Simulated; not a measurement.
# Simulated scanning tunnelling microscopy of Ag(310)

Constant-current images of Ag(310), simulated with PBE-D3(BJ), 14 × 10 k-points in the plane, at a sample bias of −0.4 V and +0.4 V. Heights count from the topmost atom.

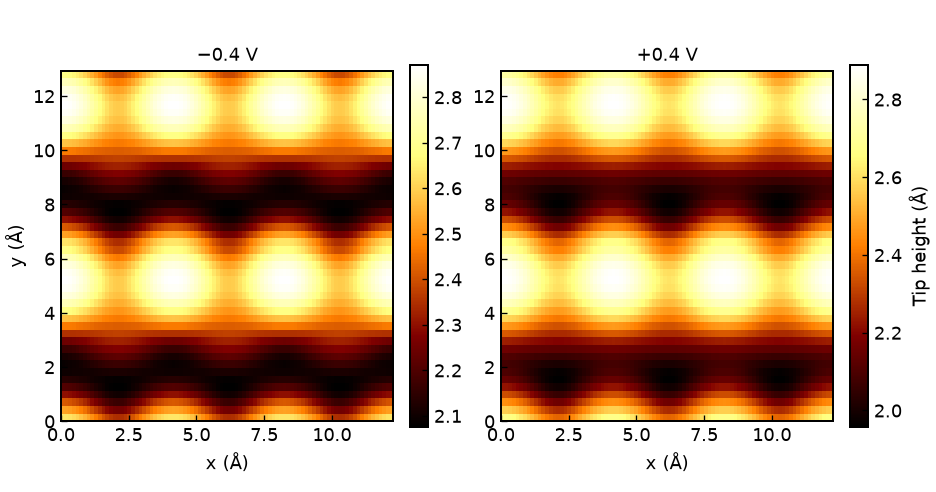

At −0.4 V, where electrons tunnel out of filled states of the sample, the tip stands highest over an Ag atom of the outermost layer, and its height varies by 0.79 Å. At +0.4 V, where electrons tunnel into empty states of the sample, the tip stands highest over an Ag atom of the outermost layer, and its height varies by 0.93 Å. Both polarities show the maximum at the same kind of site. The images rest on the density of states at the tip's centre (Tersoff–Hamann), without a real tip's shape or forces.

Run time: 8 min on 4 threads of Arm Neoverse N1, shared host (SCF and DOS, PBE-D3(BJ), Ag, 14 atoms, k-mesh 14×10×1, cutoff 420 eV).
